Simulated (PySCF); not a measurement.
# Run report: C₂H₉Ge₂N, spin–spin coupling calculation

The run: spin–spin coupling calculation of C₂H₉Ge₂N, SMILES C=[CH][GeH2][NH][GeH3]. Method and program: B3LYP/pcJ-1 Ge:pcSseg-1 indirect spin-spin coupling, non-relativistic, gas phase (PySCF 2.14.0).

The geometry comes from this level: GFN2-xTB. Figures and captions count atoms from 1; the log counts them from 0 in places.

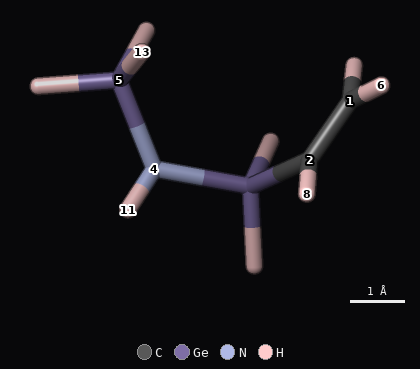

The structure (stick view, seen at a tilt; atoms are numbered from 1 in the order of the input). Sticks mark near contacts.

### Input file
```
{"job": {"kind": "j", "xc": "B3LYP", "basis": "pcJ-1"}, "charge": 0, "multiplicity": 1}
C      1.365979     0.829550     1.872148
C      1.593068     0.197847     0.732557
Ge     0.737552     0.695934    -0.954971
N     -0.594177    -0.467494    -1.435955
Ge    -2.042188    -0.795267    -0.394085
H      1.814241     0.529055     2.807971
H      0.718005     1.692431     1.911146
H      2.248730    -0.665230     0.725071
H      1.695196     0.676361    -2.119898
H      0.070274     2.034899    -0.823869
H     -0.273293    -1.269439    -1.958882
H     -2.639625     0.531191    -0.063962
H     -1.716301    -1.515503     0.888310
H     -2.978139    -1.634734    -1.207746
```

The first line tells a small driver script what to run in PySCF; the rest is the geometry in Å.

Launch command:
```bash
OMP_NUM_THREADS=1 python <driver script> task.json out
```

### Output
```
coarse grid: 52560 points
cycle   1  E = -4289.8872565200  dE = -1.005e+00  |g| = 1.385e+00  |ddm| = 3.322e+00
cycle   2  E = -4289.7125238963  dE =  1.747e-01  |g| = 1.624e+00  |ddm| = 1.572e+00
cycle   3  E = -4290.0225338706  dE = -3.100e-01  |g| = 3.181e-01  |ddm| = 1.186e+00
cycle   4  E = -4290.0420942147  dE = -1.956e-02  |g| = 1.024e-01  |ddm| = 2.959e-01
cycle   5  E = -4290.0438645349  dE = -1.770e-03  |g| = 1.173e-02  |ddm| = 8.578e-02
cycle   6  E = -4290.0438970932  dE = -3.256e-05  |g| = 3.885e-03  |ddm| = 1.424e-02
cycle   7  E = -4290.0438999636  dE = -2.870e-06  |g| = 8.606e-04  |ddm| = 3.234e-03
final grid: 107832 points
cycle   8  E = -4290.0438403202  dE =  7.693e-09  |g| = 1.167e-03  |ddm| = 2.741e-03
cycle   9  E = -4290.0438398984  dE =  4.218e-07  |g| = 1.828e-03  |ddm| = 2.122e-03
cycle  10  E = -4290.0438405588  dE = -6.604e-07  |g| = 2.620e-04  |ddm| = 1.337e-03
cycle  11  E = -4290.0438405740  dE = -1.520e-08  |g| = 2.767e-05  |ddm| = 1.987e-04
cycle  12  E = -4290.0438405741  dE = -1.510e-10  |g| = 2.939e-06  |ddm| = 2.555e-05
```

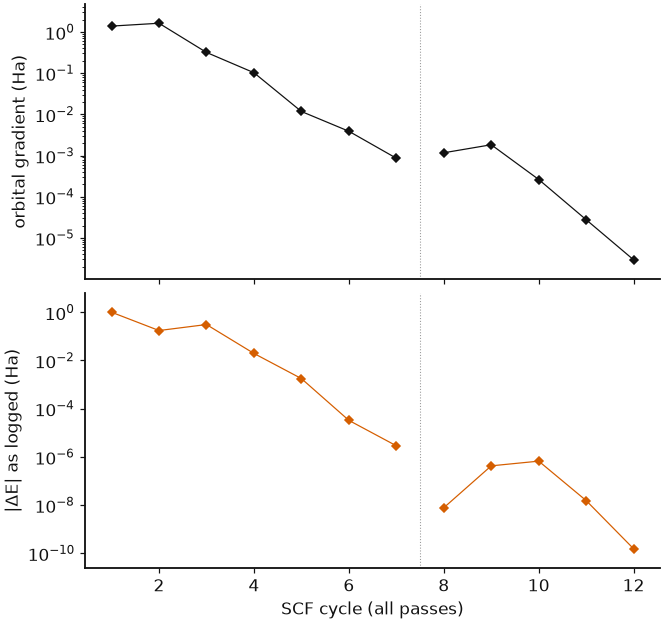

Convergence of the self-consistent field: orbital gradient and size of the energy change against the SCF cycle. The dotted line marks the change from a coarse to the final integration grid. The first 7 cycles use a coarse grid, the final grid takes over at cycle 8, and the field converges after 12 cycles in all.

```
converged SCF energy = -4290.0438405741

Indirect spin-spin couplings (Hz)
  i      j    bonds     total        FC       PSO       DSO        SD
  0 C    1 C    1     69.714    79.736   -10.237     0.215         -
  0 C    3 N    3     -0.396    -0.458    -0.017     0.025     0.054
  0 C    5 H    1    164.872   164.005     0.224     0.643         -
  0 C    6 H    1    162.556   161.553     0.262     0.741         -
  0 C    7 H    2     -3.860    -2.035    -1.445    -0.380         -
  0 C    8 H    3      6.335     6.749     0.246    -0.660         -
  0 C    9 H    3      1.136     1.216    -0.114     0.035         -
  0 C   10 H    4     -0.233    -0.098     0.244    -0.379         -
  0 C   12 H    5      0.407     0.216    -0.040     0.231         -
  1 C    3 N    2      0.199     0.140     0.134     0.019    -0.095
  1 C    5 H    2     -2.124    -0.460    -1.282    -0.382         -
  1 C    6 H    2      0.190     1.846    -1.399    -0.256         -
  1 C    7 H    1    158.131   156.902     0.076     1.153         -
  1 C    8 H    2     14.669    15.281    -0.006    -0.606         -
  1 C    9 H    2     15.908    16.543    -0.084    -0.551         -
  1 C   10 H    3     -1.293    -1.151     0.090    -0.232         -
  1 C   12 H    4      0.227    -0.026    -0.049     0.301         -
  1 C   13 H    4     -0.419    -0.072     0.161    -0.508         -
  3 N    6 H    4      0.261     0.168    -0.012     0.080     0.025
  3 N    7 H    3      0.020     0.013    -0.012     0.039    -0.020
  3 N    8 H    2     -6.014    -6.164     0.001     0.125     0.024
  3 N    9 H    2     -9.608    -9.747     0.010     0.124     0.005
  3 N   10 H    1    -75.133   -70.673    -3.088    -0.782    -0.590
  3 N   11 H    2     -9.044    -9.172    -0.038     0.160     0.005
  3 N   12 H    2     -0.939    -1.125    -0.103     0.269     0.020
  3 N   13 H    2     -6.190    -6.341    -0.046     0.176     0.021
  5 H    6 H    2      2.675     2.081     3.745    -3.150         -
  5 H    7 H    3     14.876    14.965     0.237    -0.325         -
  5 H    8 H    4      2.495     3.339     1.069    -1.913         -
  5 H    9 H    4     -0.407    -0.258     1.054    -1.203         -
  5 H   10 H    5     -0.343    -0.019     0.877    -1.201         -
  5 H   12 H    6      0.579     0.074     0.029     0.476         -
  5 H   13 H    6     -0.778     0.075     0.617    -1.470         -
  6 H    7 H    3     21.263    21.430     2.741    -2.908         -
  6 H    8 H    4     -1.007     0.713     0.852    -2.571         -
  6 H    9 H    4      1.151     0.096    -1.099     2.154         -
  6 H   10 H    5     -0.653     0.032     1.005    -1.690         -
  6 H   11 H    6      0.558     0.021    -0.552     1.089         -
  6 H   12 H    6      0.539     0.112    -0.173     0.599         -
  6 H   13 H    6     -1.089     0.135     0.521    -1.746         -
  7 H    8 H    3     -1.147    -0.772     0.275    -0.650         -
  7 H    9 H    3      7.357     9.383     1.651    -3.677         -
  7 H   11 H    5     -0.624     0.006     0.686    -1.316         -
  7 H   12 H    5      0.523    -0.033    -0.109     0.664         -
  7 H   13 H    5     -0.997    -0.027     0.580    -1.550         -
  8 H    9 H    2     11.811    15.400     1.126    -4.715         -
  8 H   10 H    3      2.706     2.297    -0.212     0.620         -
  8 H   11 H    4     -1.735    -0.097     0.793    -2.431         -
  8 H   12 H    4     -1.502     0.091     0.822    -2.415         -
  8 H   13 H    4      1.580     2.772     0.745    -1.936         -
  9 H   10 H    3      7.538     9.539     2.065    -4.066         -
  9 H   11 H    4      1.363    -0.137    -0.751     2.251         -
  9 H   12 H    4     -0.748     0.251     0.461    -1.460         -
  9 H   13 H    4     -1.562    -0.086     0.713    -2.189         -
 10 H   11 H    3      9.188    11.394     2.218    -4.425         -
 10 H   12 H    3     -2.793    -1.808     0.882    -1.867         -
 10 H   13 H    3      1.866     1.712     0.025     0.129         -
 11 H   12 H    2     17.629    20.903     1.128    -4.402         -
 11 H   13 H    2      6.875    10.650     1.309    -5.084         -
 12 H   13 H    2     18.103    21.484     1.193    -4.574         -
```

### Key numbers

| quantity | value |
| --- | --- |
| outcome | converged |
| total energy | −4290.043841 hartree |
| HOMO | −6.67 eV |
| LUMO | −0.61 eV |
| dipole moment | 1.07 D |
| hardware | 1 CPU thread, shared host |
| wall time | 2.1 min |
| peak memory | 1.1 GiB |

### Remarks

Spin–orbit coupling is left out, which matters for the heavy atoms.

Hardware used: one thread of Arm Neoverse V1. The machine was shared with other jobs.
